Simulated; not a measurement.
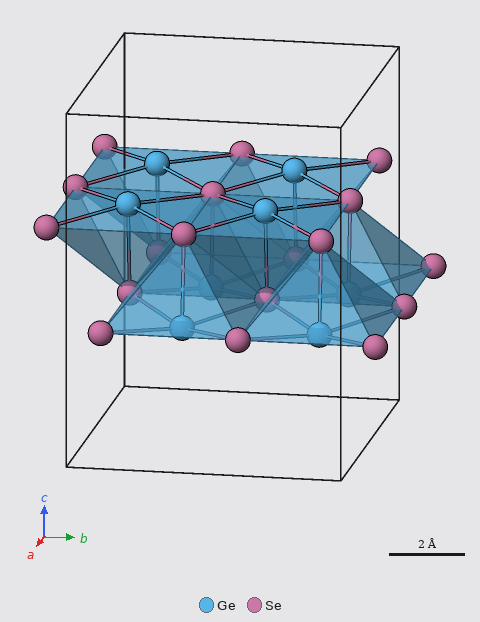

Fig. 1: The input geometry (polyhedral view of the 2 × 2 repeat of the cell, with the vacuum cut short, seen slightly off an axis; polyhedra are completed across the faces of the cell). An atom can appear more than once, as a periodic image.

# Run report: GeSe, geometry relaxation (part 1 of 3)

- system: GeSe (slab, 4 atoms in the cell)
- method: DFT PBE+D3(BJ), scalar-relativistic, plane waves, PAW, PAW set soft_1, no spin polarisation

### Input file
```yaml
crystal:
  lattice:
    - [4.158, 0.0, 0.0]
    - [0.0, 3.7296, 0.0]
    - [0.0, 0.0, 30.0]
  atoms:
    - { symbol: Ge, position: [0.06, 0.25, 0.5462] }
    - { symbol: Ge, position: [0.56, 0.75, 0.4538] }
    - { symbol: Se, position: [0.5, 0.75, 0.5378] }
    - { symbol: Se, position: [0.0, 0.25, 0.4622] }
  periodic: [true, true, false]
basis:
  ecutwfc: 420
kpoints:
  mp_grid: { grid: [8, 8, 1] }
hamiltonian:
  xc: pbe
  pseudopotentials: { kind: paw, paw: { folder: soft_1 } }
  dispersion: d3bj
scf:
  occupations: { method: gaussian, width: 0.02 }
output:
  forces: true
  stress: true
  eigenvalues: true
  write_density: true
  write_potential: true
  elf: true
  volumetric_format: npy
relax:
  adjacent_minimum: "off"
  f_tol: 0.005
  max_steps: 80
  cell: { stress_2d_tol: 0.02 }
```

Launch command:
```bash
dft run input.yaml --threads 2 --pin off --max-ram 6144MiB --backend cpu --events-out ev --progress --plain --runs-dir out
```

### Log
```
Engine: dft, x86_64-unknown-linux-gnu
Pseudopotentials: kind: paw
Pseudopotential: Ge, paw, valence charge 14, recommended cutoff 420 eV (normal), [file]
Pseudopotential: Se, paw, valence charge 16, recommended cutoff 420 eV (normal), [file]
Functional definition: PBE
  parameter kappa = 0.804
  parameter beta = 0.06672455060314922
  exchange = pbe_x(kappa = kappa, mu = beta*pi^2/3)
  correlation = pbe_c(beta = beta)
Crystal: 4 atoms, lattice volume = 465.230 Å³
Basis set: ecut = 420 eV, 9077 PW (Γ), exchange–correlation on 60×50×432 points (8 copies of the dense FFT grid, shifted against one another)
Bands: 36, of which v1, the nominal top of the filled ones, is band 30 counted from 1 (29 counted from 0)
Symmetry: 4 space group operations
Space group: Pmn21 (ITA 31), of the structure as read, at distance tolerance 7.7e-5 Å
k-points: 25 of 64 (time reversal used)
Non-local potential: Ge, projectors of the file, l = 0: 2, l = 1: 2, l = 2: 3, l = 3: 1
Non-local potential: Se, projectors of the file, l = 0: 2, l = 1: 2, l = 2: 3, l = 3: 1
PAW form: soft (Blöchl's): semilocal exchange-correlation on the pseudo side does not see the compensation charge
PAW one-centre angular grid: Ge, 590 points (default); XC on 64 Gauss nodes
PAW one-centre angular grid: Se, 590 points (default); XC on 64 Gauss nodes
Initial density: superposition of atomic densities (neutral atoms: chi_scale 0, normalization atom)
Initial wavefunctions: pseudopotential atomic-orbital guess
Functional: x = pbe(κ = 0.804, μ = 0.2195149727645171), c = pbe(β = 0.06672455060314922)
iter 1 solved again at ethr=1.80e-3 eV; its pass at ethr=3.10e-3 eV (dr2=1.08e0 eV) is discarded
SCF iter   1: F=—  HF=-19529.910526 eV  |F-HF|=—  |Δ(HF+E_count)|=         —  Δρ=1.18e-2  dr2=1.09e0  ethr=1.80e-3  ⟨swp⟩=1.9  Hψ=6164  notcnv=0
preconditioner: auto → Resta (q_TF=auto, 1.939 Å⁻¹)  ε∞=1.7  [insulator: Δε(μ)=0.825 eV  Ē_g=9.371 eV  σ=0.020 eV  W_gap=1.00  n_scr=58 (ndim 8)  ℏωp=7.7 eV  f_vac=0.768  D(μ)=0.00/eV (n_scr^D=0)  ε∞_Penn≈1.7  vacuum switching on, ρ_ref=6.4e-3 e/Å³]
SCF iter   2: F=—  HF=-19529.653125 eV  |F-HF|=—  |Δ(HF+E_count)|=   2.57e-1  Δρ=5.64e-3  dr2=1.25e-1  ethr=1.80e-3  ⟨swp⟩=4.0  Hψ=1592  notcnv=0  defer=1
SCF iter   3: F=—  HF=-19529.636690 eV  |F-HF|=—  |Δ(HF+E_count)|=   1.64e-2  Δρ=2.63e-3  dr2=3.17e-2  ethr=2.09e-4  ⟨swp⟩=4.0  Hψ=2267  notcnv=0  defer=45
SCF iter   4: F=—  HF=-19529.635647 eV  |F-HF|=—  |Δ(HF+E_count)|=   1.04e-3  Δρ=4.57e-4  dr2=1.53e-3  ethr=5.29e-5  ⟨swp⟩=3.3  Hψ=1249  notcnv=0  defer=45
SCF iter   5: F=—  HF=-19529.635626 eV  |F-HF|=—  |Δ(HF+E_count)|=   2.07e-5  Δρ=1.53e-4  dr2=1.44e-4  ethr=2.55e-6  ⟨swp⟩=3.2  Hψ=1691  notcnv=0  defer=45
SCF iter   6: F=—  HF=-19529.635635 eV  |F-HF|=—  |Δ(HF+E_count)|=   9.25e-6  Δρ=5.11e-5  dr2=8.45e-6  ethr=2.39e-7  ⟨swp⟩=2.8  Hψ=1294  notcnv=0  defer=45
SCF iter   7: F=—  HF=-19529.635665 eV  |F-HF|=—  |Δ(HF+E_count)|=   2.91e-5  Δρ=1.28e-5  dr2=5.30e-7  ethr=1.41e-8  ⟨swp⟩=3.5  Hψ=1955  notcnv=0  defer=45
iter 8 did not close the SCF: its close was put off until two iterations running show no level that it waits for move by more than its bar (scf_convergence_deferred on its scf_iter line)
SCF iter   8: F=-19529.635664 eV  HF=-19529.635664 eV  |F-HF|=7.32e-9  |Δ(HF+E_count)|=   5.99e-7  Δρ=4.91e-6  dr2=9.74e-8  ethr=1.67e-10  ⟨swp⟩=22.8  Hψ=10054  notcnv=0
iter 9 did not close the SCF: its close was put off until two iterations running show no level that it waits for move by more than its bar (scf_convergence_deferred on its scf_iter line)
SCF iter   9: F=-19529.635664 eV  HF=-19529.635664 eV  |F-HF|=5.34e-9  |Δ(HF+E_count)|=   3.16e-8  Δρ=1.40e-6  dr2=1.41e-8  ethr=1.62e-10  ⟨swp⟩=10.0  Hψ=6378  notcnv=0
SCF iter  10: F=-19529.635664 eV  HF=-19529.635664 eV  |F-HF|=6.11e-10  |Δ(HF+E_count)|=   2.58e-9  Δρ=2.54e-7  dr2=4.80e-10  ethr=2.34e-11  ⟨swp⟩=9.3  Hψ=5945  notcnv=0
SCF 1 converged in 10 iterations: F = -19529.635664 eV  dr2 = 4.80e-10
  greatest PAW one-centre occupation: 1.000 electrons in one spin orbital (limit 2), on the Se atom at site 2 (counted from 0), in its partial waves of l = 2
relax step   1: F+E_penalty+E_count = -19529.63566396 eV  Δ(F+E_penalty+E_count) = +0.000e0 eV  max|allowed force component| = 2.262e-1 eV/Å  Δτ_max = 0.0000 Å  P = +3.563 N/m  Ω = 465.230 Å³  fix = [c, alpha, beta]  reactions: c +0.000 N/m  (10 SCF iters, dr2 threshold 1.00e-7 eV, accepted)
Crystal: 4 atoms, lattice volume = 501.210 Å³
Basis set: ecut = 420 eV, 9831 PW (Γ), exchange–correlation on 60×50×432 points (8 copies of the dense FFT grid, shifted against one another)
Initial density: handed on by an earlier stage of this run
Initial wavefunctions: those handed on with the density
iter 1 solved again at ethr=5.97e-5 eV; its pass at ethr=3.10e-3 eV (dr2=3.58e-2 eV) is discarded
SCF iter   1: F=—  HF=-19529.881449 eV  |F-HF|=—  |Δ(HF+E_count)|=         —  Δρ=2.94e-3  dr2=3.60e-2  ethr=5.97e-5  ⟨swp⟩=3.0  Hψ=6148  notcnv=0
preconditioner: auto → Resta (q_TF=auto, 1.915 Å⁻¹)  ε∞=1.7  [insulator: Δε(μ)=1.190 eV  Ē_g=8.899 eV  σ=0.020 eV  W_gap=1.00  n_scr=58 (ndim 8)  ℏωp=7.4 eV  f_vac=0.783  D(μ)=0.00/eV (n_scr^D=0)  ε∞_Penn≈1.7  vacuum switching on, ρ_ref=5.7e-3 e/Å³]
SCF iter   2: F=—  HF=-19529.876311 eV  |F-HF|=—  |Δ(HF+E_count)|=   5.14e-3  Δρ=1.52e-3  dr2=6.46e-3  ethr=5.97e-5  ⟨swp⟩=3.2  Hψ=1352  notcnv=0
SCF iter   3: F=—  HF=-19529.876607 eV  |F-HF|=—  |Δ(HF+E_count)|=   2.96e-4  Δρ=4.35e-4  dr2=1.10e-3  ethr=1.08e-5  ⟨swp⟩=3.0  Hψ=1610  notcnv=0
SCF iter   4: F=—  HF=-19529.876544 eV  |F-HF|=—  |Δ(HF+E_count)|=   6.28e-5  Δρ=1.03e-4  dr2=4.39e-5  ethr=1.84e-6  ⟨swp⟩=3.7  Hψ=1888  notcnv=0
SCF iter   5: F=—  HF=-19529.876572 eV  |F-HF|=—  |Δ(HF+E_count)|=   2.76e-5  Δρ=3.06e-5  dr2=8.78e-6  ethr=7.31e-8  ⟨swp⟩=3.5  Hψ=1903  notcnv=0
SCF iter   6: F=-19529.876572 eV  HF=-19529.876571 eV  |F-HF|=5.01e-7  |Δ(HF+E_count)|=   9.20e-7  Δρ=1.01e-5  dr2=3.58e-7  ethr=6.67e-10  ⟨swp⟩=16.0  Hψ=10316  notcnv=0
SCF 2 converged in 6 iterations: F = -19529.876572 eV  dr2 = 3.58e-7
  greatest PAW one-centre occupation: 1.000 electrons in one spin orbital (limit 2), on the Se atom at site 3 (counted from 0), in its partial waves of l = 2
relax step   2: F+E_penalty+E_count = -19529.87657162 eV  Δ(F+E_penalty+E_count) = -2.409e-1 eV  max|allowed force component| = 1.452e-1 eV/Å  Δτ_max = 0.0956 Å  P = +0.370 N/m  Ω = 501.210 Å³  energy of the carried Pulay correction = -8.922e-4 eV  fix = [c, alpha, beta]  reactions: c +0.000 N/m  (6 SCF iters, dr2 threshold 4.00e-7 eV, accepted)
Crystal: 4 atoms, lattice volume = 509.433 Å³
Basis set: ecut = 420 eV, 9951 PW (Γ), exchange–correlation on 60×50×432 points (8 copies of the dense FFT grid, shifted against one another)
iter 1 solved again at ethr=5.89e-5 eV; its pass at ethr=3.10e-3 eV (dr2=3.53e-2 eV) is discarded
SCF iter   1: F=—  HF=-19529.894114 eV  |F-HF|=—  |Δ(HF+E_count)|=         —  Δρ=3.31e-3  dr2=3.31e-2  ethr=5.89e-5  ⟨swp⟩=2.7  Hψ=5487  notcnv=0
preconditioner: auto → Resta (q_TF=auto, 1.910 Å⁻¹)  ε∞=1.7  [insulator: Δε(μ)=1.204 eV  Ē_g=8.862 eV  σ=0.020 eV  W_gap=1.00  n_scr=62 (ndim 8)  ℏωp=7.4 eV  f_vac=0.782  D(μ)=0.00/eV (n_scr^D=0)  ε∞_Penn≈1.7  vacuum switching on, ρ_ref=5.7e-3 e/Å³]
SCF iter   2: F=—  HF=-19529.891251 eV  |F-HF|=—  |Δ(HF+E_count)|=   2.86e-3  Δρ=1.71e-3  dr2=6.71e-3  ethr=5.51e-5  ⟨swp⟩=3.0  Hψ=1393  notcnv=0
SCF iter   3: F=—  HF=-19529.891866 eV  |F-HF|=—  |Δ(HF+E_count)|=   6.15e-4  Δρ=3.94e-4  dr2=1.06e-3  ethr=1.12e-5  ⟨swp⟩=3.1  Hψ=1601  notcnv=0
SCF iter   4: F=—  HF=-19529.891716 eV  |F-HF|=—  |Δ(HF+E_count)|=   1.50e-4  Δρ=7.95e-5  dr2=1.62e-5  ethr=1.77e-6  ⟨swp⟩=3.2  Hψ=1858  notcnv=0
SCF iter   5: F=—  HF=-19529.891715 eV  |F-HF|=—  |Δ(HF+E_count)|=   6.85e-7  Δρ=1.79e-5  dr2=2.17e-6  ethr=2.70e-8  ⟨swp⟩=2.9  Hψ=1790  notcnv=0
SCF iter   6: F=-19529.891715 eV  HF=-19529.891715 eV  |F-HF|=4.01e-8  |Δ(HF+E_count)|=   5.36e-7  Δρ=5.97e-6  dr2=2.50e-7  ethr=6.67e-10  ⟨swp⟩=16.8  Hψ=9968  notcnv=0
SCF 3 converged in 6 iterations: F = -19529.891715 eV  dr2 = 2.50e-7
relax step   3: F+E_penalty+E_count = -19529.89171489 eV  Δ(F+E_penalty+E_count) = -1.514e-2 eV  max|allowed force component| = 7.881e-2 eV/Å  Δτ_max = 0.1236 Å  P = -0.294 N/m  Ω = 509.433 Å³  energy of the carried Pulay correction = -1.087e-3 eV  fix = [c, alpha, beta]  reactions: c -0.000 N/m  (6 SCF iters, dr2 threshold 4.00e-7 eV, accepted)
Crystal: 4 atoms, lattice volume = 505.823 Å³
Basis set: ecut = 420 eV, 9895 PW (Γ), exchange–correlation on 60×50×432 points (8 copies of the dense FFT grid, shifted against one another)
iter 1 solved again at ethr=7.83e-6 eV; its pass at ethr=3.10e-3 eV (dr2=4.70e-3 eV) is discarded
SCF iter   1: F=—  HF=-19529.898942 eV  |F-HF|=—  |Δ(HF+E_count)|=         —  Δρ=1.26e-3  dr2=4.87e-3  ethr=7.83e-6  ⟨swp⟩=2.7  Hψ=5155  notcnv=0
preconditioner: auto → Resta (q_TF=auto, 1.912 Å⁻¹)  ε∞=1.7  [insulator: Δε(μ)=1.176 eV  Ē_g=8.919 eV  σ=0.020 eV  W_gap=1.00  n_scr=62 (ndim 8)  ℏωp=7.4 eV  f_vac=0.781  D(μ)=0.00/eV (n_scr^D=0)  ε∞_Penn≈1.7  vacuum switching on, ρ_ref=5.8e-3 e/Å³]
SCF iter   2: F=—  HF=-19529.898379 eV  |F-HF|=—  |Δ(HF+E_count)|=   5.64e-4  Δρ=6.58e-4  dr2=1.04e-3  ethr=7.83e-6  ⟨swp⟩=2.1  Hψ=1213  notcnv=0
SCF iter   3: F=—  HF=-19529.898425 eV  |F-HF|=—  |Δ(HF+E_count)|=   4.69e-5  Δρ=1.46e-4  dr2=1.42e-4  ethr=1.73e-6  ⟨swp⟩=3.0  Hψ=1909  notcnv=0
SCF iter   4: F=—  HF=-19529.898396 eV  |F-HF|=—  |Δ(HF+E_count)|=   2.99e-5  Δρ=4.00e-5  dr2=3.73e-6  ethr=2.37e-7  ⟨swp⟩=3.3  Hψ=1788  notcnv=0
SCF iter   5: F=—  HF=-19529.898397 eV  |F-HF|=—  |Δ(HF+E_count)|=   1.57e-6  Δρ=8.02e-6  dr2=6.58e-7  ethr=6.47e-10  ⟨swp⟩=17.7  Hψ=10550  notcnv=0
SCF iter   6: F=-19529.898397 eV  HF=-19529.898397 eV  |F-HF|=1.36e-8  |Δ(HF+E_count)|=   1.95e-7  Δρ=2.53e-6  dr2=5.06e-8  ethr=6.47e-10  ⟨swp⟩=13.4  Hψ=9599  notcnv=0
SCF 4 converged in 6 iterations: F = -19529.898397 eV  dr2 = 5.06e-8
relax step   4: F+E_penalty+E_count = -19529.89839689 eV  Δ(F+E_penalty+E_count) = -6.682e-3 eV  max|allowed force component| = 3.730e-2 eV/Å  Δτ_max = 0.0475 Å  P = -0.005 N/m  Ω = 505.823 Å³  energy of the carried Pulay correction = -1.002e-3 eV  fix = [c, alpha, beta]  reactions: c +0.000 N/m  (6 SCF iters, dr2 threshold 3.88e-7 eV, accepted)
Crystal: 4 atoms, lattice volume = 505.547 Å³
Basis set: ecut = 420 eV, 9887 PW (Γ), exchange–correlation on 60×50×432 points (8 copies of the dense FFT grid, shifted against one another)
iter 1 solved again at ethr=4.19e-7 eV; its pass at ethr=3.10e-3 eV (dr2=2.52e-4 eV) is discarded
SCF iter   1: F=—  HF=-19529.899164 eV  |F-HF|=—  |Δ(HF+E_count)|=         —  Δρ=2.75e-4  dr2=2.53e-4  ethr=4.19e-7  ⟨swp⟩=3.0  Hψ=4904  notcnv=0
preconditioner: auto → Resta (q_TF=auto, 1.913 Å⁻¹)  ε∞=1.7  [insulator: Δε(μ)=1.163 eV  Ē_g=8.904 eV  σ=0.020 eV  W_gap=1.00  n_scr=62 (ndim 8)  ℏωp=7.4 eV  f_vac=0.781  D(μ)=0.00/eV (n_scr^D=0)  ε∞_Penn≈1.7  vacuum switching on, ρ_ref=5.7e-3 e/Å³]
SCF iter   2: F=—  HF=-19529.899135 eV  |F-HF|=—  |Δ(HF+E_count)|=   2.84e-5  Δρ=1.38e-4  dr2=5.62e-5  ethr=4.19e-7  ⟨swp⟩=1.6  Hψ=953  notcnv=0
SCF iter   3: F=—  HF=-19529.899130 eV  |F-HF|=—  |Δ(HF+E_count)|=   5.14e-6  Δρ=2.41e-5  dr2=3.97e-6  ethr=9.37e-8  ⟨swp⟩=2.1  Hψ=1206  notcnv=0
SCF iter   4: F=—  HF=-19529.899130 eV  |F-HF|=—  |Δ(HF+E_count)|=   4.91e-7  Δρ=1.01e-5  dr2=2.50e-7  ethr=6.61e-9  ⟨swp⟩=3.1  Hψ=1738  notcnv=0
SCF iter   5: F=-19529.899130 eV  HF=-19529.899130 eV  |F-HF|=6.21e-8  |Δ(HF+E_count)|=   7.17e-8  Δρ=2.27e-6  dr2=4.40e-8  ethr=1.45e-10  ⟨swp⟩=15.4  Hψ=8809  notcnv=0
SCF 5 converged in 5 iterations: F = -19529.899130 eV  dr2 = 4.40e-8
  Residual-converged pass: ⟨swp⟩=1.1  Hψ=1002  notcnv=0  max |occ|·‖R‖ = 7.0e-9 eV (tolerance 1.0e-8 eV)  dr2=4.40e-8  dr2_onsite=4.05e-8  max |Δocc| = 0.0e0
relax step   5: F+E_penalty+E_count = -19529.89912964 eV  Δ(F+E_penalty+E_count) = -7.328e-4 eV  max|allowed force component| = 6.760e-3 eV/Å  Δτ_max = 0.0120 Å  P = -0.034 N/m  Ω = 505.547 Å³  energy of the carried Pulay correction = -9.953e-4 eV  fix = [c, alpha, beta]  reactions: c +0.000 N/m  (5 SCF iters, dr2 threshold 8.69e-8 eV, accepted)
Crystal: 4 atoms, lattice volume = 505.245 Å³
Basis set: ecut = 420 eV, 9863 PW (Γ), exchange–correlation on 60×50×432 points (8 copies of the dense FFT grid, shifted against one another)
iter 1 solved again at ethr=2.23e-7 eV; its pass at ethr=3.10e-3 eV (dr2=1.34e-4 eV) is discarded
```

Time and hardware: a run of the PBE+D3(BJ) cell relaxation behind this (4 atoms in its input) took 2 min of wall time on 2 threads of Intel Xeon 6975P-C (Granite Rapids), with a peak memory of 0.89 GiB. The host was shared, so the time is rough. The program was a development build.
